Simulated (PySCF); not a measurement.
**C₆H₁₈N₂Si: density, localisation and related maps**

Input

```
{"job": {"kind": "nmr", "xc": "PBE0", "basis": "pcSseg-1"}, "charge": 0, "multiplicity": 1}
C      2.352596     1.084670     0.495686
C      1.505261    -0.014109    -0.151049
C      2.370656    -1.244577    -0.431290
N      0.370665    -0.277072     0.730164
N     -0.852876    -0.630450     0.122185
Si    -1.079643    -2.069808    -0.790145
C     -1.828814     0.447033     0.154675
C     -1.444072     1.611189    -0.759740
C     -2.037556     0.931675     1.588258
H      3.146229     1.400034    -0.176866
H      1.732793     1.943789     0.736425
H      2.799200     0.717418     1.416718
H      1.095161     0.357305    -1.095370
H      3.198570    -0.981166    -1.085591
H      2.779313    -1.634013     0.500439
H      1.788000    -2.027827    -0.909938
H      0.619278    -0.981597     1.419367
H     -0.380109    -3.128178    -0.054396
H     -0.555516    -2.024541    -2.168283
H     -2.520514    -2.299260    -0.833564
H     -2.764262     0.014705    -0.214136
H     -0.540880     2.092820    -0.395500
H     -1.271040     1.251790    -1.771837
H     -2.245177     2.345834    -0.785204
H     -2.804965     1.700890     1.616288
H     -1.107700     1.337862     1.975918
H     -2.344492     0.102009     2.219782
```

Run with:

```sh
OMP_NUM_THREADS=1 python probes_run.py task.json out
```

Geometry: GFN2-xTB.

Level of theory: PySCF 2.14.0, PBE0/pcSseg-1, SCF density, gas phase, non-relativistic.

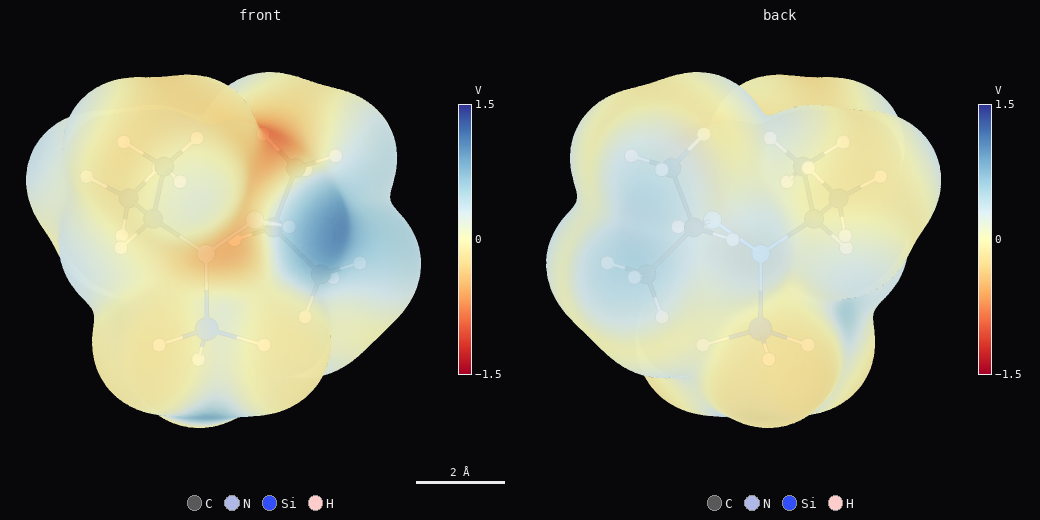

Figure 1. The electrostatic potential painted on the density surface at 0.001 e/bohr³, seen from the front and from behind; red is negative and blue positive.

Where is the surface potential most negative and most positive?

The most negative region (about −0.8 V, or −18 kcal/mol for a unit charge) lies over C1, N4 and H26, the most positive (about +1.0 V, or +23 kcal/mol for a unit charge) over H17.

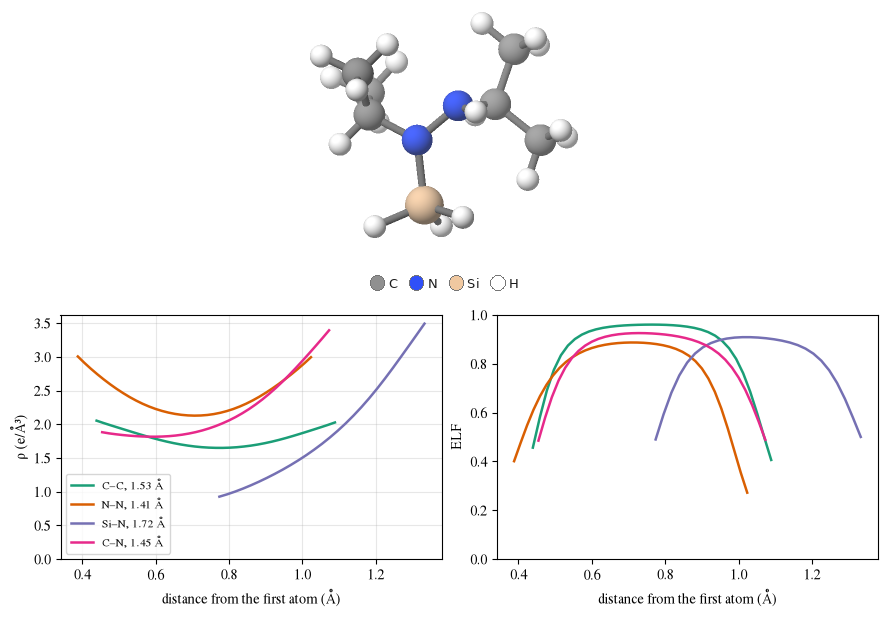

Figure 2. Total electron density and ELF along straight lines between neighbouring atoms. The curves leave out the atomic cores. The structure is drawn too.

What kind of bonding do the profiles show?

C–C (1.53 Å): the density is about 1.7 e/Å³ at the midpoint; the ELF peaks at about 0.95 between the atoms: a covalent bond.
N–N (1.41 Å): ρ at the midpoint is about 2.1 e/Å³; the ELF peaks at about 0.90 between the atoms (localised, covalent bonding).
Si–N (1.72 Å): ρ at the midpoint is about 1.1 e/Å³; the ELF peaks at about 0.90 between the atoms (a polar covalent bond).
C–N (1.45 Å): ρ is about 1.9 e/Å³ halfway; the ELF peaks at about 0.95 between the atoms; a shared electron pair.

The PBE0/pcSseg-1 NMR shielding run behind this (27 atoms in its input) took 3.6 min (wall time) on one thread (processor not recorded).
